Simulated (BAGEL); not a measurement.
# C3H4FS− (SMILES C/C=C(/F)[S-]) at B3LYP/6-31G(d) (density fitting with qzvpp-jkfit, spherical functions)

What is the energy change on altering one bond length of C3H4FS− at B3LYP/6-31G* (density fitting with qzvpp-jkfit, spherical functions)? 

Program for the calculation: BAGEL 1.2.2.

1 further run of the same task is left out (set aside as unsound or not needed).

## (1) The system as given

The species is C3H4FS− (9 atoms), meant as a singlet with charge -1. SMILES: `C/C=C(/F)[S-]`. The shape is that of a GFN2-xTB optimisation.

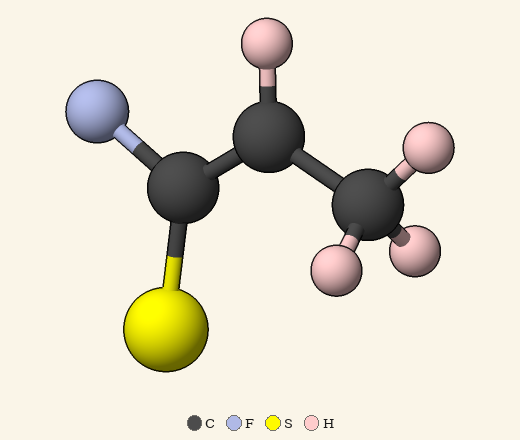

The structure, seen from a chosen angle (carbon dark grey, fluorine light blue, sulfur yellow, hydrogen pink).

## (2) The energy at B3LYP/6-31G(d) (density fitting with qzvpp-jkfit, spherical functions)

Input file input.json:

```json
{ "bagel" : [

{
  "title" : "molecule",
  "basis" : "6-31gs.json",
  "df_basis" : "qzvpp-jkfit",
  "angstrom" : true,
  "geometry" : [
    { "atom" : "C", "xyz" : [   -0.782350,   -0.836070,   -0.254870 ] },
    { "atom" : "C", "xyz" : [    0.246830,   -0.087470,    0.534620 ] },
    { "atom" : "C", "xyz" : [    0.823650,    1.032500,    0.070800 ] },
    { "atom" : "F", "xyz" : [    1.764370,    1.606980,    0.936420 ] },
    { "atom" : "S", "xyz" : [    0.565170,    1.822560,   -1.394050 ] },
    { "atom" : "H", "xyz" : [   -1.122580,   -1.718710,    0.287810 ] },
    { "atom" : "H", "xyz" : [   -0.377620,   -1.151570,   -1.219740 ] },
    { "atom" : "H", "xyz" : [   -1.645750,   -0.201140,   -0.469180 ] },
    { "atom" : "H", "xyz" : [    0.528290,   -0.467070,    1.508200 ] }
  ]
},
{
  "title" : "ks",
  "xc_func" : "b3lyp",
  "charge" : -1
},
{
  "title" : "print",
  "file" : "orbitals.molden",
  "orbitals" : true
}

]}
```

The basis set 6-31G* is read from a file made from the Basis Set Exchange's data (not shown).

Command:

```sh
BAGEL_NUM_THREADS=1 BAGEL input.json > input.out
```

Standard output:

```text
* using 1 threads per process

  ===============================================================
  ===============================================================

  *** Geometry ***

  { "atom" : "C", "xyz" : [     -1.478427,     -1.579943,     -0.481634 ] },
  { "atom" : "C", "xyz" : [      0.466441,     -0.165294,      1.010285 ] },
  { "atom" : "C", "xyz" : [      1.556473,      1.951142,      0.133793 ] },
  { "atom" : "F", "xyz" : [      3.334176,      3.036752,      1.769577 ] },
  { "atom" : "S", "xyz" : [      1.068017,      3.444139,     -2.634373 ] },
  { "atom" : "H", "xyz" : [     -2.121369,     -3.247891,      0.543882 ] },
  { "atom" : "H", "xyz" : [     -0.713598,     -2.176152,     -2.304975 ] },
  { "atom" : "H", "xyz" : [     -3.110017,     -0.380100,     -0.886622 ] },
  { "atom" : "H", "xyz" : [      0.998323,     -0.882634,      2.850085 ] },

  Number of auxiliary basis functions:      502

  Since a DF basis is specified, we compute 2- and 3-index integrals:
    o Being stored without compression. Storage requirement is 0.027 GB

  Number of basis functions:       82
  Number of electrons      :       47

    * METHOD: MOLECULE                             0.27

  *** Kohn-Sham DFT ***

    * Removing 17334 points whose weight is below 1.00e-10
    * Grid points: 116820

  === Nuclear Repulsion ===
   207.3591636403

       - DIIS with orbital gradients will be used.

  === KS iteration (b3lyp / 6-31gs.json) ===
      0       -567.32348483          0.15713320           0.39
      1       -497.33973690          0.20535580           0.37
      2       -489.84706124          0.19682321           0.36
      3       -579.30998059          0.16103961           0.36
      4       -599.99432243          0.10624969           0.37
      5       -614.43182580          0.02128251           0.37
      6       -614.47089526          0.02076113           0.36
      7       -614.74549434          0.00519382           0.37
      8       -614.76314759          0.00281821           0.36
      9       -614.76649213          0.00085497           0.36
     10       -614.76675307          0.00061710           0.37
     11       -614.76705494          0.00025916           0.37
     12       -614.76708500          0.00007995           0.37
     13       -614.76708811          0.00001425           0.37
     14       -614.76708825          0.00000673           0.37
     15       -614.76708828          0.00000100           0.37
     16       -614.76708828          0.00000079           0.36
     17       -614.76708828          0.00000018           0.37
     18       -614.76708828          0.00000010           0.36
     19       -614.76708828          0.00000003           0.36
     20       -614.76708828          0.00000001           0.37
     21       -614.76708828          0.00000000           0.37
    * SCF iteration converged.

    * Permanent dipole moment:
           (    0.290882,     1.051050,    -0.863542) a.u.

    * METHOD: KS                                   8.74

    * METHOD: PRINT                                0.02

  ===============================================================
```

Wall time 9.3 s (1 thread of Arm Neoverse V1, shared host); peak memory 0.47 GiB.

## (3) The distorted shape at the same level

Input file calc.json:

```json
{ "bagel": [

{
  "title": "molecule",
  "basis": "6-31gs.json",
  "df_basis": "qzvpp-jkfit",
  "angstrom": true,
  "geometry": [
    { "atom": "C", "xyz": [      -0.824559,      -0.779144,      -0.400872 ] },
    { "atom": "C", "xyz": [       0.204621,      -0.030544,       0.388618 ] },
    { "atom": "C", "xyz": [       0.781441,       1.089426,      -0.075202 ] },
    { "atom": "F", "xyz": [       1.722161,       1.663906,       0.790418 ] },
    { "atom": "S", "xyz": [       0.522961,       1.879486,      -1.540052 ] },
    { "atom": "H", "xyz": [      -1.164789,      -1.661784,       0.141808 ] },
    { "atom": "H", "xyz": [      -0.419829,      -1.094644,      -1.365742 ] },
    { "atom": "H", "xyz": [      -1.687959,      -0.144214,      -0.615182 ] },
    { "atom": "H", "xyz": [       0.528290,      -0.467070,       1.508200 ] }
  ]
},

{ "title": "ks", "xc_func": "b3lyp", "charge": -1 },

{ "title": "print", "file": "orbitals.molden", "orbitals": true }

]}
```

The basis set 6-31G* is read from a file made from the Basis Set Exchange's data (not shown).

Command:

```sh
BAGEL_NUM_THREADS=1 BAGEL calc.json > calc.out
```

Standard output:

```text
* using 1 threads per process

  ===============================================================
  ===============================================================

  *** Geometry ***

  { "atom" : "C", "xyz" : [     -1.558191,     -1.472369,     -0.757538 ] },
  { "atom" : "C", "xyz" : [      0.386678,     -0.057720,      0.734382 ] },
  { "atom" : "C", "xyz" : [      1.476709,      2.058717,     -0.142111 ] },
  { "atom" : "F", "xyz" : [      3.254413,      3.144327,      1.493674 ] },
  { "atom" : "S", "xyz" : [      0.988253,      3.551714,     -2.910276 ] },
  { "atom" : "H", "xyz" : [     -2.201132,     -3.140317,      0.267978 ] },
  { "atom" : "H", "xyz" : [     -0.793362,     -2.068577,     -2.580878 ] },
  { "atom" : "H", "xyz" : [     -3.189780,     -0.272525,     -1.162525 ] },
  { "atom" : "H", "xyz" : [      0.998323,     -0.882634,      2.850085 ] },

  Number of auxiliary basis functions:      502

  Since a DF basis is specified, we compute 2- and 3-index integrals:
    o Being stored without compression. Storage requirement is 0.027 GB

  Number of basis functions:       82
  Number of electrons      :       47

    * METHOD: MOLECULE                             0.27

  *** Kohn-Sham DFT ***

    * Removing 17125 points whose weight is below 1.00e-10
    * Grid points: 117029

  === Nuclear Repulsion ===
   206.6431383225

       - DIIS with orbital gradients will be used.

  === KS iteration (b3lyp / 6-31gs.json) ===
      0       -567.33504230          0.15889097           0.37
      1       -497.44800526          0.20148185           0.36
      2       -490.14622411          0.19619087           0.36
      3       -579.53872043          0.15493227           0.36
      4       -600.09885349          0.10527876           0.36
      5       -614.49731987          0.01850204           0.36
      6       -614.20692173          0.02758773           0.36
      7       -614.73572420          0.00563792           0.36
      8       -614.75318144          0.00256764           0.36
      9       -614.75472665          0.00145914           0.36
     10       -614.75524997          0.00124674           0.37
     11       -614.75606794          0.00010556           0.35
     12       -614.75607710          0.00003234           0.36
     13       -614.75607803          0.00000891           0.37
     14       -614.75607804          0.00000706           0.36
     15       -614.75607807          0.00000247           0.36
     16       -614.75607807          0.00000102           0.37
     17       -614.75607808          0.00000058           0.36
     18       -614.75607808          0.00000012           0.36
     19       -614.75607808          0.00000004           0.36
     20       -614.75607808          0.00000001           0.37
     21       -614.75607808          0.00000001           0.36
    * SCF iteration converged.

    * Permanent dipole moment:
           (    0.314483,     1.014568,    -0.775841) a.u.

    * METHOD: KS                                   8.61

    * METHOD: PRINT                                0.02

  ===============================================================
```

Run time: 9.3 s. Hardware: 1 thread of Arm Neoverse V1, shared host; peak memory 0.47 GiB.

## (4) Summary of results

Level: B3LYP/6-31G* (density fitting with qzvpp-jkfit, spherical functions).

| quantity | value |
| --- | --- |
| first shape: total energy | -614.76709 Eh |
| first shape: HOMO energy | 0.44 eV |
| first shape: LUMO energy | 6.30 eV |
| first shape: HOMO–LUMO gap (to an unbound level, set by the basis) | 5.86 eV |
| distorted shape: total energy | -614.75608 Eh |
| distorted shape: HOMO energy | 0.39 eV |
| distorted shape: LUMO energy | 6.26 eV |
| distorted shape: HOMO–LUMO gap (to an unbound level, set by the basis) | 5.87 eV |
| energy change with the C2–H9 bond stretched from 1.082 to 1.245 Å | 0.300 eV |

With the C2–H9 bond stretched from 1.082 to 1.245 Å the energy rises by 0.30 eV (6.9 kcal/mol). The first shape isn't relaxed at this level, so the change isn't measured from a minimum. The HOMO (first shape) lies at positive energy, 0.44 eV; only total energies tell whether the electron is bound. The HOMO (distorted shape) lies at positive energy, 0.39 eV; only total energies tell whether the electron is bound.
